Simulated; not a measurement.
# NaGd2Mg6: single-point calculation

- system: NaGd2Mg6 (slab, 9 atoms in the cell)
- method: DFT, PBE, plane waves, PAW

The run did not end well. Figures and captions count atoms from 1; the log counts them from 0 in places.

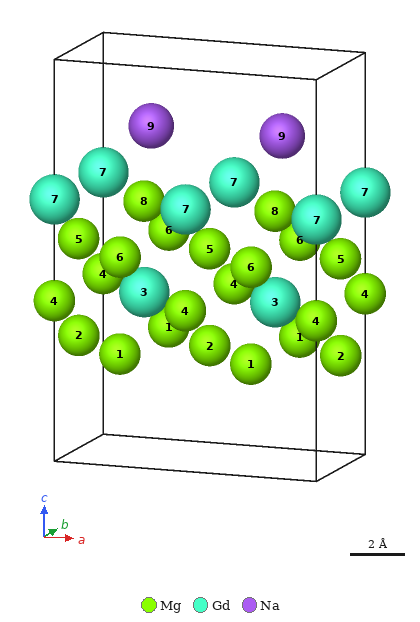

Figure 1. The input geometry (spheres-only view of the 2 × 1 repeat of the cell, with the vacuum cut short, seen slightly off an axis; atoms are numbered from 1 in the order of the input).

## The input
```yaml
crystal:
  lattice:
    - [5.2025870896, 0.0, 0.0]
    - [0.0, 5.2025870896, 0.0]
    - [0.0, 0.0, 24.5181769162]
  atoms:
    - { symbol: Mg, position: [0.5, 0.0, 0.3466815673] }
    - { symbol: Mg, position: [0.0, 0.5, 0.3466815673] }
    - { symbol: Gd, position: [0.5, 0.5, 0.4217031446], spin: 7.85 }
    - { symbol: Mg, position: [0.0, 0.0, 0.4217031446] }
    - { symbol: Mg, position: [-0.0017405666, 0.4986123577, 0.4970020699] }
    - { symbol: Mg, position: [0.5013876423, 0.0017405666, 0.4970020699] }
    - { symbol: Gd, position: [0.0022221801, -0.0022221801, 0.5789457753], spin: 7.67 }
    - { symbol: Mg, position: [0.4967867496, 0.5032132504, 0.5628189311] }
    - { symbol: Na, position: [0.5846085361, 0.4153914639, 0.6845420484], spin: 1.0 }
kpoints:
  mp_grid: { grid: [6, 6, 1] }
hamiltonian:
  xc: pbe
  pseudopotentials: { kind: paw, source: dft }
scf:
  occupations: { method: gaussian, width: 0.1 }
  lower_state_search: "off"
output:
  forces: true
  eigenvalues: true
magnetization:
  spin_polarized: true
efield:
  axis: 3
  dipole_correction: true
  ramp_width: 0.04
```

Command:
```bash
dft run input.yaml --threads 4 --pin off --max-ram 10240MiB --backend cpu --events-out ev --progress --plain --runs-dir out
```

## Output
```
Engine: dft, x86_64-unknown-linux-gnu
Pseudopotentials: kind: paw
Pseudopotential: Mg, paw, valence charge 10, recommended cutoff 620 eV (normal), Mg.paw
Pseudopotential: Gd, paw, valence charge 18, recommended cutoff 640 eV (normal), Gd.paw
Pseudopotential: Na, paw, valence charge 9, recommended cutoff 700 eV (normal), Na.paw
Functional definition: PBE
  parameter kappa = 0.804
  parameter beta = 0.06672455060314922
  exchange = pbe_x(kappa = kappa, mu = beta*pi^2/3)
  correlation = pbe_c(beta = beta)
Crystal: 9 atoms, lattice volume = 663.631 Å³
Basis set: ecut = 700 eV, 27929 PW (Γ), exchange–correlation on 128×128×600 points (8 copies of the dense FFT grid, shifted against one another)
Bands: 73, of which v1, the nominal top of the filled ones, is band 53 counted from 1 (52 counted from 0)
Symmetry: 2 space group operations
k-points: 13 of 36 (time reversal used)
Non-local potential: Mg, projectors of the file, l = 0: 2, l = 1: 3, l = 2: 1, l = 3: 1
Non-local potential: Gd, projectors of the file, l = 0: 2, l = 1: 2, l = 2: 2, l = 3: 3
Non-local potential: Na, projectors of the file, l = 0: 2, l = 1: 2, l = 2: 2, l = 3: 1
PAW form: soft (Blöchl's): semilocal exchange-correlation on the pseudo side does not see the compensation charge
PAW one-centre angular grid: Mg, 194 points (default); XC on 64 Gauss nodes
PAW one-centre angular grid: Gd, 590 points (default); XC on 64 Gauss nodes
PAW one-centre angular grid: Na, 194 points (default); XC on 64 Gauss nodes
Initial density: superposition of atomic densities (neutral atoms: chi_scale 0, normalization atom)
Starting moments: Σ|m| = 16.52 μB on 3 of 9 sites
Initial wavefunctions: pseudopotential atomic-orbital guess
Functional: x = pbe(κ = 0.804, μ = 0.2195149727645171), c = pbe(β = 0.06672455060314922)
SCF iter   1: F=—  HF=-31706.986158 eV  |F-HF|=—  |Δ(HF+E_count)|=         —  Δρ=1.06e-1 (↑7.19e-2 ↓1.06e-1)  dr2=2.05e2  dr2_m=2.33e1  M=11.762 μB ∫|m|=11.851 μB  β_m=0.30  ethr=3.10e-3  p=-0.000 e·Å  D=-7.15e-9 V/Å  ΔV_dip=0.00 eV  dr2_dipole=1.14e1  V_vac-E_F(+/−)=5.72/5.72 eV  ⟨swp⟩=18.0  Hψ=11762  notcnv=0
efield: sawtooth ramp at fractional position 0.9956 (placed from the atoms, in the widest stretch of the axis that holds none; the zero of the levels goes with the place), width 0.0400; the density the first Hamiltonian is built on has a dipole p = -0.000 e·Å; the dipole correction subtracts the counter field D = -7.15e-9 V/Å, which shifts the + side's vacuum level by +0.00 eV against the − side's; the planar-averaged density in the ramp window peaks in size at 3.8e-7 e/Å³
preconditioner: auto → LDOS  [metal: Δε(μ)=0.002 eV  Ē_g=4.242 eV  σ=0.100 eV  W_gap=0.01  n_scr=102 (ndim 8)  ℏωp=8.3 eV  f_vac=0.541  D(μ)=40.41/eV (n_scr^D=404)]
spin=Collinear: LDOS preconditioning applied to the charge; magnetization (m = ρ↑ − ρ↓) channel mixes plain (no charge-response kernel on spin).
SCF iter   2: F=—  HF=-31707.699215 eV  |F-HF|=—  |Δ(HF+E_count)|=   7.13e-1  Δρ=9.47e-2 (↑6.98e-2 ↓9.47e-2)  dr2=1.99e2  dr2_m=1.29e1  M=11.653 μB ∫|m|=11.704 μB  β_m=0.30  ethr=3.10e-3  p=0.165 e·Å  D=4.51e-2 V/Å  ΔV_dip=-1.11 eV  dr2_dipole=9.53e0  V_vac-E_F(+/−)=3.96/5.06 eV  ⟨swp⟩=3.5  Hψ=2620  notcnv=0  defer=214  κ⁻¹=1.0e0(r=1)
SCF iter   3: F=—  HF=-31713.345820 eV  |F-HF|=—  |Δ(HF+E_count)|=    5.65e0  Δρ=2.31e-1 (↑7.22e-2 ↓2.31e-1)  dr2=5.60e2  dr2_m=8.80e1  M=7.858 μB ∫|m|=7.989 μB  β_m=0.30  ethr=3.10e-3  p=0.403 e·Å  D=1.10e-1 V/Å  ΔV_dip=-2.70 eV  dr2_dipole=4.39e1  V_vac-E_F(+/−)=1.91/4.61 eV  ⟨swp⟩=7.2  Hψ=5908  notcnv=0  defer=206  κ⁻¹=2.0e-3(r=2)
SCF iter   4: F=—  HF=-31772.046664 eV  |F-HF|=—  |Δ(HF+E_count)|=    5.87e1  Δρ=2.80e-1 (↑2.80e-1 ↓1.09e-1)  dr2=1.80e3  dr2_m=4.76e1  M=2.101 μB ∫|m|=2.443 μB  β_m=0.30  ethr=3.10e-3  p=0.643 e·Å  D=1.75e-1 V/Å  ΔV_dip=-4.30 eV  dr2_dipole=4.39e2  V_vac-E_F(+/−)=-3.02/1.28 eV  ⟨swp⟩=15.7  Hψ=12527  notcnv=0  defer=284  κ⁻¹=4.1e-4(r=3)
SCF iter   5: F=—  HF=-31717.589158 eV  |F-HF|=—  |Δ(HF+E_count)|=    5.45e1  Δρ=2.00e-1 (↑2.00e-1 ↓1.81e-1)  dr2=1.28e3  dr2_m=2.80e1  M=1.205 μB ∫|m|=1.310 μB  β_m=0.30  ethr=3.10e-3  p=0.060 e·Å  D=1.64e-2 V/Å  ΔV_dip=-0.40 eV  dr2_dipole=8.00e1  V_vac-E_F(+/−)=4.27/4.65 eV  ⟨swp⟩=12.7  Hψ=8851  notcnv=0  defer=249  κ⁻¹=1.5e-4(r=4)
SCF iter   6: F=—  HF=-31703.076093 eV  |F-HF|=—  |Δ(HF+E_count)|=    1.45e1  Δρ=9.89e-2 (↑8.72e-2 ↓9.89e-2)  dr2=1.99e2  dr2_m=2.48e1  M=9.435 μB ∫|m|=9.504 μB  β_m=0.30  ethr=3.10e-3  p=0.161 e·Å  D=4.39e-2 V/Å  ΔV_dip=-1.08 eV  dr2_dipole=1.91e1  V_vac-E_F(+/−)=2.75/3.83 eV  ⟨swp⟩=9.5  Hψ=6012  notcnv=0  defer=259  κ⁻¹=1.1e-4(r=5)
SCF iter   7: F=—  HF=-31704.221889 eV  |F-HF|=—  |Δ(HF+E_count)|=    1.15e0  Δρ=1.26e-1 (↑9.54e-2 ↓1.26e-1)  dr2=9.82e0  dr2_m=7.45e1  M=14.817 μB ∫|m|=14.898 μB  β_m=0.30  ethr=3.10e-3  p=0.263 e·Å  D=7.17e-2 V/Å  ΔV_dip=-1.76 eV  dr2_dipole=1.59e0  V_vac-E_F(+/−)=1.64/3.40 eV  ⟨swp⟩=7.7  Hψ=4015  notcnv=0  defer=188  κ⁻¹=2.6e-5(r=6)
SCF iter   8: F=—  HF=-31706.734064 eV  |F-HF|=—  |Δ(HF+E_count)|=    2.51e0  Δρ=9.25e-2 (↑6.73e-2 ↓9.25e-2)  dr2=5.86e0  dr2_m=3.88e1  M=14.976 μB ∫|m|=15.058 μB  β_m=0.30  ethr=3.10e-3  p=0.257 e·Å  D=7.01e-2 V/Å  ΔV_dip=-1.72 eV  dr2_dipole=5.79e-1  V_vac-E_F(+/−)=1.71/3.42 eV  ⟨swp⟩=5.7  Hψ=3428  notcnv=0  defer=184  κ⁻¹=1.2e-5(r=7)
SCF iter   9: F=—  HF=-31707.926907 eV  |F-HF|=—  |Δ(HF+E_count)|=    1.19e0  Δρ=6.42e-2 (↑4.81e-2 ↓6.42e-2)  dr2=4.31e0  dr2_m=1.91e1  M=14.886 μB ∫|m|=14.992 μB  β_m=0.30  ethr=3.10e-3  p=0.298 e·Å  D=8.12e-2 V/Å  ΔV_dip=-1.99 eV  dr2_dipole=1.08e0  V_vac-E_F(+/−)=1.36/3.34 eV  ⟨swp⟩=4.0  Hψ=2717  notcnv=0  defer=178  κ⁻¹=1.6e-6(r=8)
SCF iter  10: F=—  HF=-31708.623072 eV  |F-HF|=—  |Δ(HF+E_count)|=   6.96e-1  Δρ=3.44e-2 (↑3.44e-2 ↓3.31e-2)  dr2=1.26e1  dr2_m=5.33e0  M=13.631 μB ∫|m|=13.801 μB  β_m=1.20  ethr=3.10e-3  p=0.314 e·Å  D=8.55e-2 V/Å  ΔV_dip=-2.10 eV  dr2_dipole=2.38e0  V_vac-E_F(+/−)=1.36/3.44 eV  ⟨swp⟩=4.3  Hψ=2427  notcnv=0  defer=178
Mixer restart at iter 10: flushing history
spin-set hold released at iteration 10 (site moments contracting): the magnetisation degrees of freedom join the quasi-Newton model from the next iteration; the mixer history was flushed
SCF iter  11: F=—  HF=-31708.028174 eV  |F-HF|=—  |Δ(HF+E_count)|=   5.95e-1  Δρ=1.73e-2 (↑1.25e-2 ↓1.73e-2)  dr2=4.95e-1  dr2_m=1.34e0  M=14.522 μB ∫|m|=14.724 μB  β_m=0.34  ethr=3.10e-3  p=0.285 e·Å  D=7.78e-2 V/Å  ΔV_dip=-1.91 eV  dr2_dipole=2.06e-1  V_vac-E_F(+/−)=1.51/3.41 eV  ⟨swp⟩=6.2  Hψ=3830  notcnv=0  defer=202
density mixer auto → msr1: a metal under ldos (density of states about μ 2.93 of a free-electron gas's, 102 screened modes)
SCF iter  12: F=—  HF=-31708.565796 eV  |F-HF|=—  |Δ(HF+E_count)|=   5.38e-1  Δρ=1.62e-2 (↑8.65e-3 ↓1.62e-2)  dr2=8.98e-1  dr2_m=9.02e-1  M=14.987 μB ∫|m|=15.147 μB  β_m=0.67  ethr=4.72e-4  p=0.261 e·Å  D=7.12e-2 V/Å  ΔV_dip=-1.75 eV  dr2_dipole=9.74e-2  V_vac-E_F(+/−)=1.65/3.39 eV  ⟨swp⟩=5.4  Hψ=3738  notcnv=0  defer=161
SCF iter  13: F=—  HF=-31710.301395 eV  |F-HF|=—  |Δ(HF+E_count)|=    1.74e0  Δρ=1.29e-1 (↑6.97e-3 ↓1.29e-1)  dr2=1.46e2  dr2_m=2.45e1  M=11.141 μB ∫|m|=11.201 μB  β_m=0.33  ethr=4.72e-4  p=0.212 e·Å  D=5.77e-2 V/Å  ΔV_dip=-1.42 eV  dr2_dipole=4.62e0  V_vac-E_F(+/−)=2.57/3.99 eV  ⟨swp⟩=6.3  Hψ=4342  notcnv=0  defer=175  recentre
SCF iter  14: F=—  HF=-31709.002001 eV  |F-HF|=—  |Δ(HF+E_count)|=    1.30e0  Δρ=7.35e-3 (↑1.73e-3 ↓7.35e-3)  dr2=3.26e-1  dr2_m=1.09e-1  M=14.902 μB ∫|m|=15.071 μB  β_m=0.36  ethr=4.72e-4  p=0.196 e·Å  D=5.33e-2 V/Å  ΔV_dip=-1.31 eV  dr2_dipole=1.90e-2  V_vac-E_F(+/−)=2.14/3.45 eV  ⟨swp⟩=5.3  Hψ=4248  notcnv=0  defer=200
SCF iter  15: F=—  HF=-31708.986876 eV  |F-HF|=—  |Δ(HF+E_count)|=   1.51e-2  Δρ=5.67e-3 (↑7.85e-4 ↓5.67e-3)  dr2=2.87e-1  dr2_m=4.92e-2  M=15.111 μB ∫|m|=15.277 μB  β_m=0.53  ethr=3.11e-4  p=0.187 e·Å  D=5.11e-2 V/Å  ΔV_dip=-1.25 eV  dr2_dipole=2.52e-3  V_vac-E_F(+/−)=2.19/3.44 eV  ⟨swp⟩=3.4  Hψ=2434  notcnv=0  defer=175
SCF iter  16: F=—  HF=-31708.989150 eV  |F-HF|=—  |Δ(HF+E_count)|=   2.27e-3  Δρ=5.72e-3 (↑7.08e-4 ↓5.72e-3)  dr2=3.32e-1  dr2_m=5.29e-2  M=14.960 μB ∫|m|=15.142 μB  β_m=0.64  ethr=2.74e-4  p=0.176 e·Å  D=4.79e-2 V/Å  ΔV_dip=-1.17 eV  dr2_dipole=2.77e-2  V_vac-E_F(+/−)=2.30/3.47 eV  ⟨swp⟩=3.2  Hψ=2161  notcnv=0  defer=175
SCF iter  17: F=—  HF=-31708.991769 eV  |F-HF|=—  |Δ(HF+E_count)|=   2.62e-3  Δρ=5.31e-3 (↑3.14e-4 ↓5.31e-3)  dr2=2.45e-1  dr2_m=4.23e-2  M=15.058 μB ∫|m|=15.237 μB  β_m=0.38  ethr=2.74e-4  p=0.174 e·Å  D=4.76e-2 V/Å  ΔV_dip=-1.17 eV  dr2_dipole=1.04e-2  V_vac-E_F(+/−)=2.29/3.46 eV  ⟨swp⟩=2.3  Hψ=1887  notcnv=0  defer=174
SCF iter  18: F=—  HF=-31708.988207 eV  |F-HF|=—  |Δ(HF+E_count)|=   3.56e-3  Δρ=5.70e-3 (↑1.15e-4 ↓5.70e-3)  dr2=3.31e-1  dr2_m=4.95e-2  M=14.952 μB ∫|m|=15.140 μB  β_m=0.23  ethr=2.34e-4  p=0.170 e·Å  D=4.64e-2 V/Å  ΔV_dip=-1.14 eV  dr2_dipole=2.16e-2  V_vac-E_F(+/−)=2.34/3.47 eV  ⟨swp⟩=2.2  Hψ=2077  notcnv=0  defer=174
SCF iter  19: F=—  HF=-31708.979392 eV  |F-HF|=—  |Δ(HF+E_count)|=   8.82e-3  Δρ=4.53e-3 (↑1.73e-4 ↓4.53e-3)  dr2=1.93e-1  dr2_m=3.11e-2  M=15.022 μB ∫|m|=15.211 μB  β_m=0.16  ethr=2.34e-4  p=0.168 e·Å  D=4.59e-2 V/Å  ΔV_dip=-1.12 eV  dr2_dipole=8.27e-3  V_vac-E_F(+/−)=2.34/3.47 eV  ⟨swp⟩=2.3  Hψ=1938  notcnv=0  defer=174
SCF iter  20: F=—  HF=-31708.978528 eV  |F-HF|=—  |Δ(HF+E_count)|=   8.64e-4  Δρ=4.75e-3 (↑1.41e-4 ↓4.75e-3)  dr2=2.25e-1  dr2_m=3.46e-2  M=14.990 μB ∫|m|=15.179 μB  β_m=0.01  ethr=1.84e-4  p=0.170 e·Å  D=4.63e-2 V/Å  ΔV_dip=-1.14 eV  dr2_dipole=1.33e-2  V_vac-E_F(+/−)=2.34/3.47 eV  ⟨swp⟩=1.5  Hψ=1794  notcnv=0  defer=174
SCF iter  21: F=—  HF=-31708.967683 eV  |F-HF|=—  |Δ(HF+E_count)|=   1.08e-2  Δρ=3.99e-3 (↑5.19e-4 ↓3.99e-3)  dr2=1.09e-1  dr2_m=3.01e-2  M=15.066 μB ∫|m|=15.250 μB  β_m=0.04  ethr=1.84e-4  p=0.174 e·Å  D=4.75e-2 V/Å  ΔV_dip=-1.16 eV  dr2_dipole=1.78e-3  V_vac-E_F(+/−)=2.30/3.46 eV  ⟨swp⟩=2.7  Hψ=1985  notcnv=0  defer=174
SCF iter  22: F=—  HF=-31708.952905 eV  |F-HF|=—  |Δ(HF+E_count)|=   1.48e-2  Δρ=1.74e-3 (↑9.97e-4 ↓1.74e-3)  dr2=1.50e-2  dr2_m=1.08e-2  M=15.021 μB ∫|m|=15.210 μB  β_m=0.11  ethr=1.04e-4  p=0.174 e·Å  D=4.74e-2 V/Å  ΔV_dip=-1.16 eV  dr2_dipole=3.04e-5  V_vac-E_F(+/−)=2.31/3.47 eV  ⟨swp⟩=3.0  Hψ=2538  notcnv=0  defer=174
SCF iter  23: F=—  HF=-31708.952034 eV  |F-HF|=—  |Δ(HF+E_count)|=   8.71e-4  Δρ=8.28e-4 (↑6.09e-4 ↓8.28e-4)  dr2=7.15e-3  dr2_m=1.82e-3  M=14.986 μB ∫|m|=15.185 μB  β_m=0.52  ethr=1.43e-5  p=0.165 e·Å  D=4.51e-2 V/Å  ΔV_dip=-1.11 eV  dr2_dipole=8.81e-7  V_vac-E_F(+/−)=2.38/3.49 eV  ⟨swp⟩=2.5  Hψ=2507  notcnv=0  defer=175
SCF iter  24: F=—  HF=-31708.952847 eV  |F-HF|=—  |Δ(HF+E_count)|=   8.12e-4  Δρ=1.87e-3 (↑1.36e-4 ↓1.87e-3)  dr2=3.44e-2  dr2_m=5.18e-3  M=14.975 μB ∫|m|=15.177 μB  β_m=0.58  ethr=6.81e-6  p=0.166 e·Å  D=4.53e-2 V/Å  ΔV_dip=-1.11 eV  dr2_dipole=1.14e-3  V_vac-E_F(+/−)=2.38/3.49 eV  ⟨swp⟩=2.3  Hψ=2590  notcnv=0  defer=172  recentre
SCF iter  25: F=—  HF=-31708.952389 eV  |F-HF|=—  |Δ(HF+E_count)|=   4.57e-4  Δρ=9.56e-4 (↑8.64e-5 ↓9.56e-4)  dr2=1.05e-2  dr2_m=1.22e-3  M=15.023 μB ∫|m|=15.223 μB  β_m=0.48  ethr=6.81e-6  p=0.169 e·Å  D=4.60e-2 V/Å  ΔV_dip=-1.13 eV  dr2_dipole=8.46e-4  V_vac-E_F(+/−)=2.35/3.48 eV  ⟨swp⟩=2.2  Hψ=2834  notcnv=0  defer=172
SCF iter  26: F=—  HF=-31708.952132 eV  |F-HF|=—  |Δ(HF+E_count)|=   2.57e-4  Δρ=4.13e-4 (↑6.71e-5 ↓4.13e-4)  dr2=1.19e-3  dr2_m=3.02e-4  M=15.029 μB ∫|m|=15.227 μB  β_m=0.54  ethr=6.81e-6  p=0.169 e·Å  D=4.60e-2 V/Å  ΔV_dip=-1.13 eV  dr2_dipole=4.96e-6  V_vac-E_F(+/−)=2.35/3.48 eV  ⟨swp⟩=2.0  Hψ=2245  notcnv=0  defer=172
SCF iter  27: F=—  HF=-31708.952071 eV  |F-HF|=—  |Δ(HF+E_count)|=   6.14e-5  Δρ=1.41e-4 (↑2.37e-5 ↓1.41e-4)  dr2=2.29e-4  dr2_m=2.81e-5  M=15.019 μB ∫|m|=15.219 μB  β_m=0.77  ethr=1.13e-6  p=0.168 e·Å  D=4.59e-2 V/Å  ΔV_dip=-1.13 eV  dr2_dipole=1.11e-5  V_vac-E_F(+/−)=2.35/3.48 eV  ⟨swp⟩=1.9  Hψ=2029  notcnv=0  defer=172
SCF iter  28: F=—  HF=-31708.952066 eV  |F-HF|=—  |Δ(HF+E_count)|=   4.98e-6  Δρ=1.84e-5 (↑6.20e-6 ↓1.84e-5)  dr2=3.30e-6  dr2_m=5.42e-7  M=15.018 μB ∫|m|=15.219 μB  β_m=0.80  ethr=2.18e-7  p=0.168 e·Å  D=4.58e-2 V/Å  ΔV_dip=-1.12 eV  dr2_dipole=3.81e-7  V_vac-E_F(+/−)=2.36/3.48 eV  ⟨swp⟩=1.8  Hψ=1948  notcnv=0  defer=172
SCF iter  29: F=—  HF=-31708.952151 eV  |F-HF|=—  |Δ(HF+E_count)|=   8.52e-5  Δρ=3.31e-5 (↑4.59e-6 ↓3.31e-5)  dr2=1.17e-5  dr2_m=1.40e-6  M=15.019 μB ∫|m|=15.220 μB  β_m=0.80  ethr=3.14e-9  p=0.168 e·Å  D=4.57e-2 V/Å  ΔV_dip=-1.12 eV  dr2_dipole=1.03e-6  V_vac-E_F(+/−)=2.36/3.48 eV  ⟨swp⟩=3.0  Hψ=2798  notcnv=0  defer=172
SCF iter  30: F=—  HF=-31708.952150 eV  |F-HF|=—  |Δ(HF+E_count)|=   7.84e-7  Δρ=8.20e-6 (↑1.34e-6 ↓8.20e-6)  dr2=3.60e-7  dr2_m=9.44e-8  M=15.019 μB ∫|m|=15.220 μB  β_m=0.75  ethr=3.14e-9  p=0.167 e·Å  D=4.57e-2 V/Å  ΔV_dip=-1.12 eV  dr2_dipole=1.22e-8  V_vac-E_F(+/−)=2.36/3.48 eV  ⟨swp⟩=2.0  Hψ=2692  notcnv=0  defer=172
iter 31 met the thresholds in force, and the SCF goes on: an eigenvalue changes by 0.72 meV, over its tolerance of 0.50 meV (output.eigenvalues, Limitations)
SCF iter  31: F=-31708.952150 eV  HF=-31708.952150 eV  |F-HF|=5.50e-9  |Δ(HF+E_count)|=   6.63e-9  Δρ=1.84e-6 (↑6.79e-7 ↓1.84e-6)  dr2=1.28e-8  dr2_m=6.38e-9  M=15.019 μB ∫|m|=15.220 μB  β_m=0.86  ethr=9.52e-11  p=0.167 e·Å  D=4.57e-2 V/Å  ΔV_dip=-1.12 eV  dr2_dipole=4.36e-10  V_vac-E_F(+/−)=2.36/3.48 eV  ⟨swp⟩=20.9  Hψ=13959  notcnv=0
iter 32 met the thresholds in force, and the SCF goes on: an eigenvalue changes by 2.41 meV, over its tolerance of 0.50 meV (output.eigenvalues, Limitations)
SCF iter  32: F=-31708.952150 eV  HF=-31708.952150 eV  |F-HF|=1.06e-7  |Δ(HF+E_count)|=   1.64e-8  Δρ=3.50e-6 (↑3.77e-7 ↓3.50e-6)  dr2=9.58e-8  dr2_m=1.72e-8  M=15.019 μB ∫|m|=15.220 μB  β_m=1.00  ethr=1.22e-11  p=0.167 e·Å  D=4.57e-2 V/Å  ΔV_dip=-1.12 eV  dr2_dipole=3.15e-9  V_vac-E_F(+/−)=2.36/3.48 eV  ⟨swp⟩=3.7  Hψ=5680  notcnv=0
Mixer restart at iter 32: flushing history
SCF iter  33: F=-31708.951788 eV  HF=-31708.952156 eV  |F-HF|=3.68e-4  |Δ(HF+E_count)|=   5.67e-6  Δρ=1.47e-4 (↑9.24e-6 ↓1.47e-4)  dr2=3.13e-4  dr2_m=3.06e-5  M=15.023 μB ∫|m|=15.224 μB  β_m=1.00  ethr=1.22e-11  p=0.167 e·Å  D=4.56e-2 V/Å  ΔV_dip=-1.12 eV  dr2_dipole=4.64e-5  V_vac-E_F(+/−)=2.36/3.48 eV  ⟨swp⟩=4.0  Hψ=4157  notcnv=0  κ⁻¹=1.0e0(r=1)
Error: SIGTERM received: cancelled by the caller after 33 completed SCF iterations
```

## What the run reported

- outcome: stopped at the time limit
- hardware: 4 threads of Intel Xeon @ 2.70GHz, 189 GiB of memory available, shared host
- wall time: 4.4 min (CPU time 16 min)
- peak memory: 4.6 GiB

## Diagnosis

Settings chosen away from the usual ones: hamiltonian.pseudopotentials set to {"kind": "paw", "source": "dft"}; basis.ecutwfc removed. The run was cut off by its time limit, so the output is incomplete.
